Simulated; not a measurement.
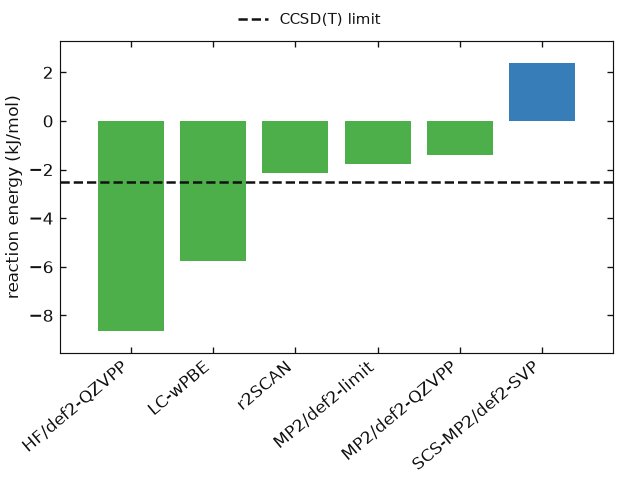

Electronic reaction energy of C₂H₇NZn (C[N](C)[ZnH]) + CH₅N (CN) → CH₅NZn (C[NH][ZnH]) + C₂H₇N (CNC) (SMILES in brackets) at several levels (functionals in def2-TZVPP unless a basis is named), isolated molecules at PBE0-D4 triple-zeta geometries, minima by their frequencies, no zero-point or thermal terms. The line is frozen-core CCSD(T) at the basis limit (MP2 extrapolated from triple and quadruple zeta, plus CCSD(T) less MP2 in a smaller set). Choice of cores on heavy atoms: Zn/Cu 3s3p. The distance of MP2/def2-QZVPP and SCS-MP2/def2-SVP to the limit includes basis error.

> What do zero-point energy and temperature add?

Zero-point change 0.8 kJ/mol; at 298.15 K and 1 bar the CCSD(T) limit plus thermal terms gives an enthalpy of reaction of −2.0 and a free energy of −5.7 kJ/mol (harmonic PBE0-D4 modes, ideal gas).

> What range do the values span, the line included?

From −8.7 kJ/mol (HF/def2-QZVPP) to 2.4 kJ/mol (SCS-MP2/def2-SVP).

Caveats: no scalar relativity up to krypton.
